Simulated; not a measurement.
# Sr chain started as a strip of triangles: period, moment and channels by functional, part 2 of 3

How many channels does the Sr chain started as a strip of triangles carry, and how sure is the answer?

DFT PBE, plane waves, PAW; relaxation of a chain's period (the session's first sound run).

So far, absolute moment (μB): step 2 (relaxing the period, level PBE, cutoff 420 eV) 0.227.

**3. The perfect wire, level PBE, k-mesh 1×1×19**

This step: DFT PBE, plane waves, PAW; channels and complex bands of a perfect chain.

At the relaxed period the Bloch states of the perfect chain are found at each energy: those that move forward count the open channels, and those that decay describe how a disturbance dies away inside the wire itself. An energy step of 0.035 eV is under the 0.039 eV that the program asks for its thermal average at 300 K.

The input, input.yaml:

```yaml
crystal:
  lattice:
    - [13.5, 0.0, 0.0]
    - [0.0, 12.0, 0.0]
    - [0.0, 0.0, 4.2761966511]
  atoms:
    - { symbol: Sr, position: [0.369148913, 0.5, 0.0], spin: 0.07 }
    - { symbol: Sr, position: [0.630851087, 0.5, 0.5], spin: 0.07 }
magnetization:
  spin_polarized: true
kpoints:
  mp_grid: { grid: [1, 1, 19] }
  band_path: { path: ["Γ", Z], npoints: 60 }
scf:
  occupations: { method: fermi_dirac, width: 0.05 }
hamiltonian:
  xc: pbe
output:
  transmission:
    e_range: [-2, 2]
    de: 0.035
    kmesh: [1, 1]
    reduced_basis: true
    leads: [[0, 0]]
  dos: { projected: true, e_range: [-6, 4] }
  write_potential: true
  write_density: true
  volumetric_format: npy
  elf: true
```

Run with:

```bash
$ dft run input.yaml --threads 4 --pin off --max-ram 16384MiB --backend cpu --events-out ev --progress --plain --runs-dir out
```

Numbers of over 12 decimals in the logs are rounded to 6 here.

The program printed:

```text
[...]
Crystal: 2 atoms, lattice volume = 692.744 Å³
Basis set: ecut = 420 eV, 13527 PW (Γ)
Bands: 15, of which v1, the nominal top of the filled ones, is band 10 counted from 1 (9 counted from 0)
Symmetry: 8 space group operations
[...]
k-points: 10 of 19
[...]
Starting moments: Σ|m| = 0.14 μB on 2 of 2 sites
[...]
SCF iter   1: F=—  HF=-7086.786088 eV  |F-HF|=—  |Δ(HF+E_count)|=         —  Δρ=3.39e-3 (↑3.28e-3 ↓3.39e-3)  dr2=2.00e0  dr2_m=2.44e-3  M=0.023 μB ∫|m|=0.024 μB  β_m=0.30  ethr=3.10e-3  ⟨swp⟩=12.4  Hψ=2810  notcnv=0
[...]
spin=Collinear: Resta preconditioning applied to the charge; magnetization (m = ρ↑ − ρ↓) channel mixes plain (no charge-response kernel on spin).
SCF iter   2: F=—  HF=-7086.488506 eV  |F-HF|=—  |Δ(HF+E_count)|=   2.98e-1  Δρ=1.99e-3 (↑1.91e-3 ↓1.99e-3)  dr2=5.82e-1  dr2_m=1.25e-3  M=0.017 μB ∫|m|=0.017 μB  β_m=0.30  ethr=3.10e-3  ⟨swp⟩=2.4  Hψ=524  notcnv=0
[...]
SCF iter  25: F=-7086.402823 eV  HF=-7086.402823 eV  |F-HF|=3.82e-11  |Δ(HF+E_count)|=  9.54e-10  Δρ=2.55e-8 (↑2.55e-8 ↓2.48e-8)  dr2=1.50e-12  dr2_m=3.92e-12  M=0.199 μB ∫|m|=0.237 μB  ethr=1.00e-12  ⟨swp⟩=3.4  Hψ=631  notcnv=0
SCF 1 converged in 25 iterations: F = -7086.402823 eV  dr2 = 1.50e-12
[...]
at 5 of the mixer's solves, the last at iteration 15, it left a direction of its history that read negative out of its fit and stepped the other way along it
transmission: 12 of 72 steps passed
transmission: 18 of 72 steps passed
[...]
transmission: 72 of 72 steps passed
WARN: The output density's exchange-correlation potential varies sharply where the density is thin. Do not read a vacuum level from v_tot or v_xc, or from such a field of the output density. On a cell that repeats whose density bears no net charge and no dipole along the vacuum's axis use v_es (v_loc + v_h of the components); under efield.dipole_correction with no amplitude use v_es + v_field, which holds any externa [...]
NSCF: frozen V_eff on 61 k-points
SCF converged after 25 iterations
Magnetization: 0.1993 μB (10.0997 up, 9.9003 down)
Absolute magnetization: 0.2372 μB (∫|ρ↑−ρ↓|, with the PAW one-centre terms)
[...]
Per-site moments (μB) at R_I (Å): [(0.024303, 1.703451), (0.024303, 1.703451)]
Free energy (F): -7086.402823 eV
[...]
Internal energy: -7086.373081 eV  (E = F + TS)
E sigma→0 (E₀):  -7086.387952 eV
Entropy (-TS):   -0.029742 eV (-14.871 meV/atom)
Fermi energy:    -1.048082 eV
[...]
--- Band table (eV; the first three rows and the last of 20) ---
  k-point 0 ↑: bands = [... 6 lower, -20.4876, -20.4620, -3.5546, -2.3229, -1.0667, -0.5594, -0.3228, -0.2774, ... 1 higher]
  k-point 1 ↑: bands = [... 6 lower, -20.4896, -20.4646, -3.5242, -2.2895, -1.0570, -0.5527, -0.3213, -0.2573, ... 1 higher]
  k-point 2 ↑: bands = [... 6 lower, -20.4951, -20.4722, -3.4343, -2.1909, -1.0285, -0.5348, -0.3228, -0.1979, ... 1 higher]
  k-point 9 ↓: bands = [... 6 lower, -20.5390, -20.5370, -1.5325, -1.2585, -0.4512, -0.4258, -0.4015, -0.3808, ... 1 higher]
--- Transmission ---
  basis      : 1421 plane waves across, 6 finite elements along
  points     : 1, standing for a mesh of 1 x 1
  filling    : by the input's occupations and mesh, since the crystals that have channels conduct as metals do. If one of these is a semiconductor, that mesh has misplaced its level
  energies   : 115 from -2.000000 to 1.990000 eV about the Fermi level, 0.035000 eV apart; the leads are filled to 0.000000 eV, and channels, transmission and decay are at -0.005000 eV
  crystal 0  : Sr2, at the sites [0, 0], period 4.2762 Å: whole cells are its period
    offset         : up to 0.0000 Å between an atom of the period and one for which it stands
    filled         : 1.2 meV over the level at which it is neutral
    channels       : 3.000000e0 up, 2.000000e0 down
    conductance    : 7.9382e13 S/m² at 300 K; may be off by some 0.1 % by where its bands' edges are placed, 0.8 % from the distance to neutral
```

Run time: 4.9 min. Hardware: 4 threads of Arm Neoverse V2, shared host; peak memory 1.6 GiB; 17 min of CPU time.

This step gave:

```
energy at zero smearing                                   : -7086.3880 eV
total moment                                              : 0.1993 μB
absolute moment                                           : 0.2372 μB
channels at the energy nearest the Fermi level, spin up   : 3
channels at the energy nearest the Fermi level, spin down : 2
conductance of the lead as this run defines it            : 1.660 G₀
band gap                                                  : 0 eV
```

Open channels of the lead against energy, zero at the Fermi level:

| energy (eV) | spin up | spin down |
| --- | --- | --- |
| -2.000 | 1 | 1 |
| -1.790 | 1 | 1 |
| -1.615 | 1 | 1 |
| -1.405 | 1 | 1 |
| -1.195 | 2 | 2 |
| -0.985 | 2 | 2 |
| -0.810 | 2 | 2 |
| -0.600 | 2 | 2 |
| -0.390 | 2 | 2 |
| -0.215 | 2 | 2 |
| -0.005 | 3 | 2 |
| 0.205 | 1 | 1 |
| 0.415 | 3 | 3 |
| 0.590 | 4 | 4 |
| 0.800 | 2 | 1 |
| 1.010 | 2 | 3 |
| 1.185 | 2 | 2 |
| 1.395 | 4 | 4 |
| 1.605 | 2 | 4 |
| 1.815 | 2 | 2 |

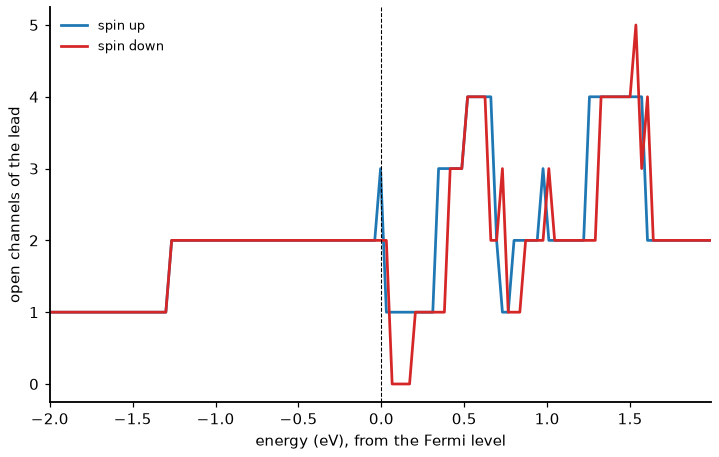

Open channels of the lead against energy.

Spin up; the slowest values at each energy, most degenerate partners merged, listed up to 1.5 1/Å. Im kz of the slowest decaying states against energy, zero at the Fermi level:

| energy (eV) | decay 1 (Å⁻¹) | decay 2 (Å⁻¹) | decay 3 (Å⁻¹) | decay 4 (Å⁻¹) |
| --- | --- | --- | --- | --- |
| -2.0000 | 0.348 | 0.797 | 0.826 | 0.866 |
| -1.7550 | 0.286 | 0.762 | 0.794 | 0.820 |
| -1.5100 | 0.203 | 0.726 | 0.760 | 0.771 |
| -1.2650 | 0.687 | 0.717 | 0.723 | 0.766 |
| -0.9850 | 0.641 | 0.646 | 0.678 | 0.719 |
| -0.7400 | 0.574 | 0.598 | 0.633 | 0.675 |
| -0.4950 | 0.482 | 0.551 | 0.584 | 0.625 |
| -0.2500 | 0.352 | 0.498 | 0.528 | 0.561 |
| -0.0050 | 0.436 | 0.464 | 0.486 | 0.517 |
| 0.2400 | 0.0474 | 0.352 | 0.385 | 0.392 |
| 0.4850 | 0.0555 | 0.270 | 0.284 | 0.358 |
| 0.7650 | 0.0408 | 0.0895 | 0.145 | 0.291 |
| 1.0100 | 0.101 | 0.132 | 0.237 | 0.323 |
| 1.2550 | 0.248 | 0.262 | 0.306 | 0.421 |
| 1.5000 | 0.0684 | 0.192 | 0.223 | 0.280 |
| 1.7450 | 0.103 | 0.162 | 0.253 | 0.267 |

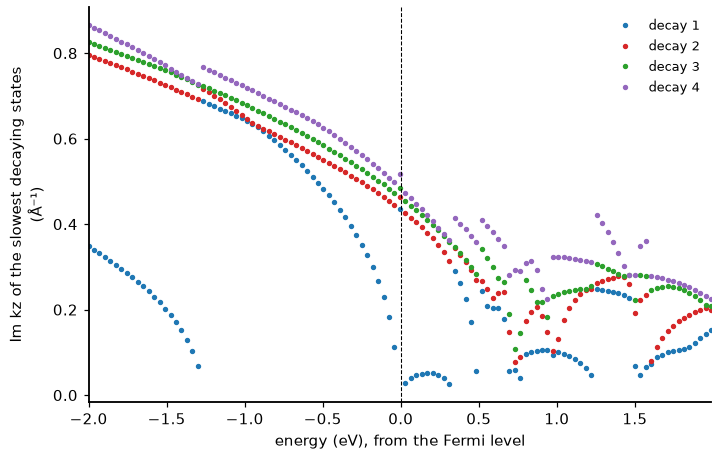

Im kz of the slowest decaying states, plotted against energy.

Spin down; the slowest values at each energy, most degenerate partners merged, listed up to 1.5 1/Å. Im kz of the slowest decaying states against energy, zero at the Fermi level:

| energy (eV) | decay 1 (Å⁻¹) | decay 2 (Å⁻¹) | decay 3 (Å⁻¹) | decay 4 (Å⁻¹) |
| --- | --- | --- | --- | --- |
| -2.0000 | 0.349 | 0.806 | 0.825 | 0.869 |
| -1.7550 | 0.288 | 0.771 | 0.793 | 0.840 |
| -1.5100 | 0.205 | 0.734 | 0.759 | 0.808 |
| -1.2650 | 0.696 | 0.722 | 0.768 | 0.773 |
| -0.9850 | 0.649 | 0.676 | 0.711 | 0.720 |
| -0.7400 | 0.605 | 0.632 | 0.649 | 0.675 |
| -0.4950 | 0.558 | 0.576 | 0.582 | 0.627 |
| -0.2500 | 0.484 | 0.504 | 0.525 | 0.575 |
| -0.0050 | 0.348 | 0.440 | 0.458 | 0.513 |
| 0.2400 | 0.0586 | 0.353 | 0.376 | 0.431 |
| 0.4850 | 0.132 | 0.254 | 0.332 | 0.354 |
| 0.7650 | 0.0981 | 0.131 | 0.165 | 0.281 |
| 1.0100 | 0.0860 | 0.108 | 0.237 | 0.308 |
| 1.2550 | 0.0491 | 0.251 | 0.255 | 0.290 |
| 1.5000 | 0.216 | 0.228 | 0.271 | 0.281 |
| 1.7450 | 0.105 | 0.151 | 0.249 | 0.272 |

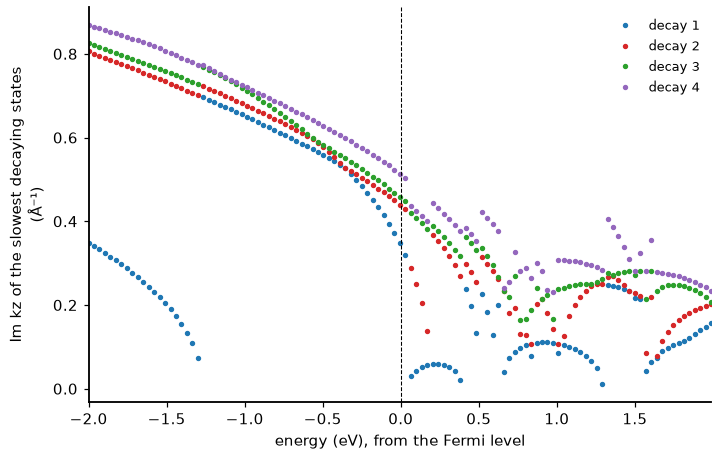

Im kz of the slowest decaying states against energy.

Electronic bands along the path, in eV, zero at the Fermi level:

| point | up 9 | up 10 | up 11 | up 12 | down 9 | down 10 | down 11 | down 12 |
| --- | --- | --- | --- | --- | --- | --- | --- | --- |
| Γ | -2.51 | -1.27 | -0.02 | 0.49 | -2.43 | -1.27 | 0.20 | 0.51 |
| Z | -0.44 | -0.44 | 0.53 | 0.53 | -0.34 | -0.34 | 0.63 | 0.63 |

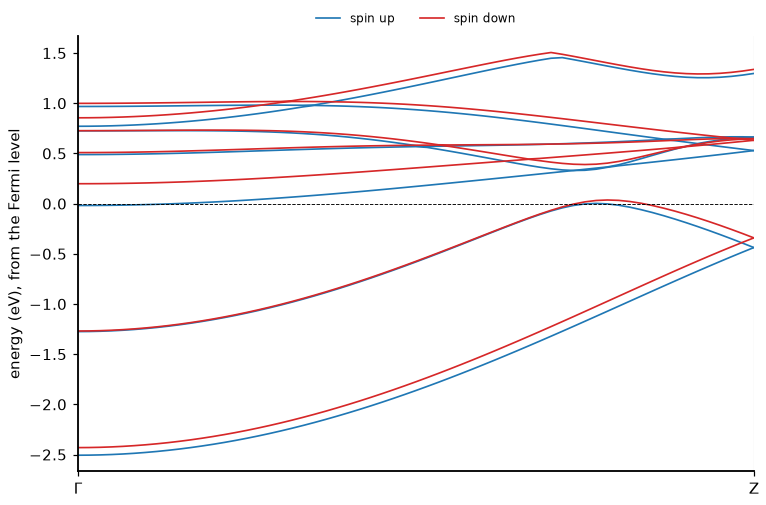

Electronic bands along the path; the two colours are the two spins.

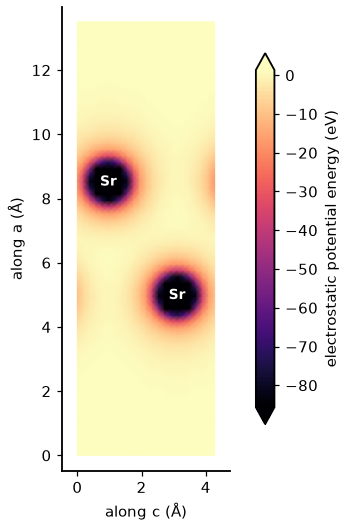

Electrostatic potential energy in the ca plane at fractional y = 0.500, with atoms of Sr within 0.2 Å of it. With pseudopotentials it is smooth inside the atoms' cores, unlike the true potential. The map starts off the cell's origin, so that atoms lie inside it.

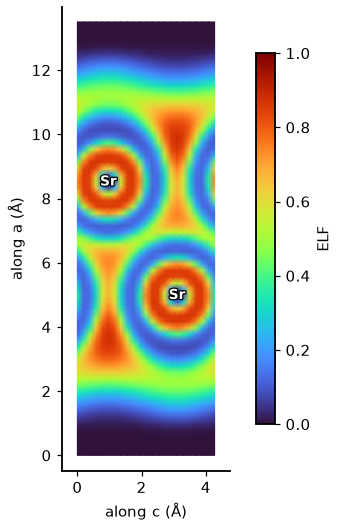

ELF in the ca plane at fractional y = 0.500, with atoms of Sr within 0.2 Å of it. It is the smooth field of the valence electrons, not physical close to the nuclei. The map starts off the cell's origin, so that atoms lie inside it.

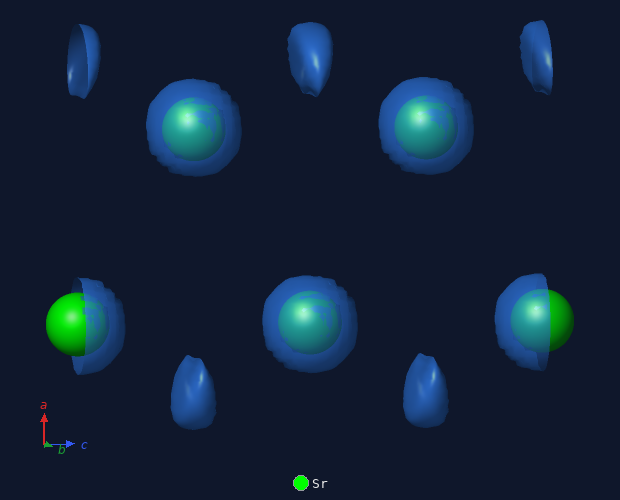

Surface of ELF = 0.8. 1×1×2 cells are drawn.

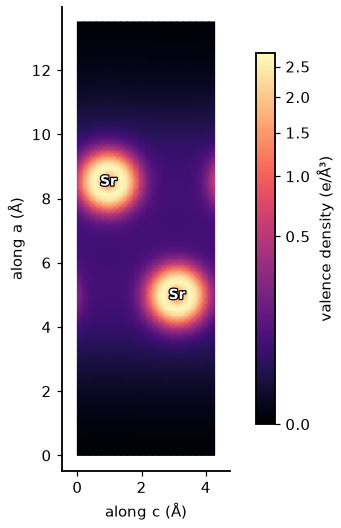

Valence density in the ca plane at fractional y = 0.500, with atoms of Sr within 0.2 Å of it. It is the smooth field of the valence electrons, not physical close to the nuclei. The map starts off the cell's origin, so that atoms lie inside it. The colour scale is stretched toward low values.

By hand: the program gives 7.9382 × 10^13 S/m² over the cell's cross-section of 162.00 Å² = 1.620 × 10^-18 m², so one cell conducts 1.286 × 10^-4 S. Divided by G0 = 2e²/h = 7.748 × 10^-5 S this is 1.66 G0, a resistance of 7.78 kΩ.

At the computed energy nearest the Fermi level there are 3 spin-up and 2 spin-down channels, and the thermal average gives 1.66 G₀.

**4. Relaxing the period**

This step: DFT LDA, plane waves, PAW; relaxation of a chain's period.

The relaxation is repeated under another functional. LDA has no gradient terms and tends to overbind, so it marks the short end of the likely bond lengths.

input.yaml, the sections that differ from step 3:

```yaml
crystal:
  lattice:
    - [13.5, 0.0, 0.0]
    - [0.0, 12.0, 0.0]
    - [0.0, 0.0, 3.81615]
  atoms:
    - { symbol: Sr, position: [0.379244444, 0.5, 0.0], spin: 0.5 }
    - { symbol: Sr, position: [0.620755556, 0.5, 0.5], spin: 0.5 }
kpoints:
  mp_grid: { grid: [1, 1, 21] }
hamiltonian:
  xc: lda
relax:
  cell: { fix: [a, b, alpha, beta, gamma] }
  max_steps: 60
# magnetization, scf: as in step 3
# output: removed
```

The program printed:

```text
[...]
Crystal: 2 atoms, lattice volume = 618.216 Å³
Basis set: ecut = 420 eV, 12097 PW (Γ)
Bands: 15, of which v1, the nominal top of the filled ones, is band 10 counted from 1 (9 counted from 0)
Symmetry: 8 space group operations
[...]
k-points: 11 of 21
[...]
Starting moments: Σ|m| = 1 μB on 2 of 2 sites
[...]
0.000000      -0.003077       0.000000
        0.000000       0.000000      -0.016630
  P = ⅓ Tr σ = 0.0009 GPa (0.009 kbar)
--- Relaxed structure (5 steps of the walk, 5 accepted, 1 SCFs on fresh bases) ---
[...]
cell:  # Å, volume = 674.6166 Å³
    - [13.5, 0.0, 0.0]
    - [0.0, 12.0, 0.0]
    - [0.0, 0.0, 4.164300]
  atoms:
    - { symbol: Sr, position: [0.372563, 0.5, 0.0] }
    - { symbol: Sr, position: [0.627437, 0.5, 0.5] }
[key lines of the parts left out:]
SCF converged after 6 iterations
Magnetization: 0.0000 μB (10.0000 up, 10.0000 down)
Free energy (F): -6886.284656 eV
Fermi energy:    -1.153378 eV
```

The job ended after 27 s (4 threads; peak memory 0.78 GiB).

Step by step:

| step | energy less that of the first step (eV) | largest force component (eV/Å) | pressure (GPa) | volume (Å³) |
| --- | --- | --- | --- | --- |
| 1 | 0.0000 | 0.2989 | 0.28 | 618.22 |
| 2 | -0.0474 | 0.1392 | 0.19 | 627.35 |
| 3 | -0.1038 | 0.0007 | 0.05 | 656.61 |
| 4 | -0.1077 | 0.0282 | 0.00 | 681.67 |
| 5 | -0.1099 | 0.0093 | 0.00 | 674.62 |
| 6* | -0.1100 | 0.0093 | 0.00 | 674.62 |

Relaxation steps marked * repeat the geometry before them on a plane-wave basis chosen anew for their cell, so energy and pressure can jump there.

The run keeps the 8 symmetry operations that it works with, so distortions that break them were not tested.

| cell as run | before | after | change |
| --- | --- | --- | --- |
| c (Å) | 3.816 | 4.164 | +9.1 % |

The atoms that moved most (Å, along periodic axes as changes of fractional coordinates times the final cell, across vacuum about the mean position):

| atom | dx | dy | dz | length |
| --- | --- | --- | --- | --- |
| Sr1 | -0.090 | 0.000 | 0.000 | 0.090 |
| Sr2 | 0.090 | 0.000 | 0.000 | 0.090 |

The relaxed structure:

```xyz
2
Lattice="13.5000 0.0000 0.0000 0.0000 12.0000 0.0000 0.0000 0.0000 4.1643" Properties=species:S:1:pos:R:3
Sr    5.0296    6.0000    0.0000
Sr    8.4704    6.0000    2.0821
```

The cell's length comes to 4.164 Å, -2.6 % against the first run, with no moment.

The cell grew by 9.1 % in its periodic edges. First to last step the energy falls by 0.110 eV, across changes of basis; the largest move, 0.09 Å, is that of Sr1 and 1 other atom alike.

**5. Bands of the perfect wire, level LDA, k-mesh 1×1×20**

This step: DFT LDA, plane waves, PAW; channels and complex bands of a perfect chain.

The channels are counted again under LDA, at the period that it gave.

The input, input.yaml:

```yaml
crystal:
  lattice:
    - [13.5, 0.0, 0.0]
    - [0.0, 12.0, 0.0]
    - [0.0, 0.0, 4.1642997751]
  atoms:
    - { symbol: Sr, position: [0.372562567, 0.5, 0.0] }
    - { symbol: Sr, position: [0.627437433, 0.5, 0.5] }
kpoints:
  mp_grid: { grid: [1, 1, 20] }
  band_path: { path: ["Γ", Z], npoints: 60 }
scf:
  occupations: { method: fermi_dirac, width: 0.05 }
hamiltonian:
  xc: lda
output:
  transmission:
    e_range: [-2, 2]
    de: 0.035
    kmesh: [1, 1]
    reduced_basis: true
    leads: [[0, 0]]
  dos: { projected: true, e_range: [-6, 4] }
```

The program printed:

```text
[...]
Crystal: 2 atoms, lattice volume = 674.617 Å³
Basis set: ecut = 420 eV, 13129 PW (Γ)
Bands: 14, of which v1, the nominal top of the filled ones, is band 10 counted from 1 (9 counted from 0)
Symmetry: 8 space group operations
[...]
k-points: 11 of 20
[...]
points     : 1, standing for a mesh of 1 x 1
  filling    : by a second SCF (6 iterations) under fermi_dirac of width 0.025852 eV on a mesh of 1 x 1 x 40, whose Fermi level is -1.133452 eV
[...]
crystal 0  : Sr2, at the sites [0, 0], period 4.1643 Å: whole cells are its period
[...]
filled         : 0.0 meV under the level at which it is neutral
    channels       : 0.000000e0 a spin
[...]
slowest decay  : 0.0156 /Å at (0.0000, 0.0000)
[key lines of the parts left out:]
SCF converged after 8 iterations
Free energy (F): -6886.284474 eV
Fermi energy:    -1.153023 eV
```

It took 5.7 min on 4 threads; peak memory 1.4 GiB; 19 min of CPU time.

Table of open channels of the lead, one spin by energy, zero at the Fermi level:

| energy (eV) | open channels of the lead, one spin |
| --- | --- |
| -2.000 | 1 |
| -1.790 | 1 |
| -1.615 | 1 |
| -1.405 | 1 |
| -1.195 | 2 |
| -0.985 | 2 |
| -0.810 | 2 |
| -0.600 | 2 |
| -0.390 | 2 |
| -0.215 | 2 |
| -0.005 | 0 |
| 0.205 | 1 |
| 0.415 | 3 |
| 0.590 | 4 |
| 0.800 | 2 |
| 1.010 | 2 |
| 1.185 | 2 |
| 1.395 | 4 |
| 1.605 | 2 |
| 1.815 | 2 |

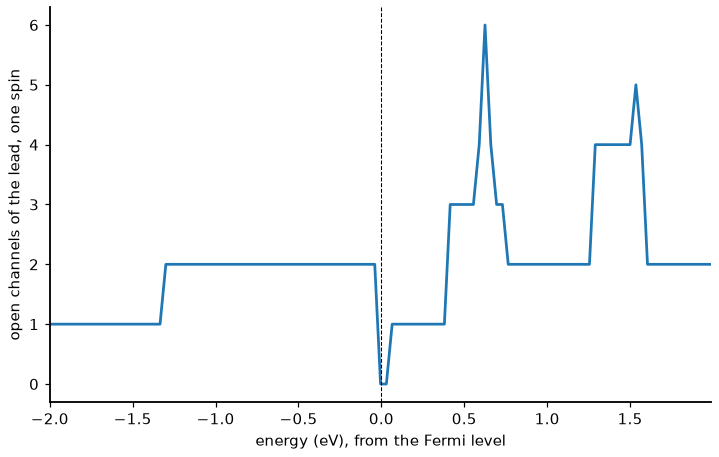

Open channels of the lead, one spin against energy.

At the computed energy nearest the Fermi level there are 0 channels a spin, and the thermal average gives 1.02 G₀; the gap is 0.06 eV.

(Continued in part 3 of 3.)

[Logs are printed without paths, hosts, clocks, repeated set-up lines and the standing remarks that a program may print on its own settings, such as how far it seeks lower states.]

[Hosts, paths, dates, database ids (printed as entryN), source tags and the programs' standing remarks are cut or masked in the printed files.]
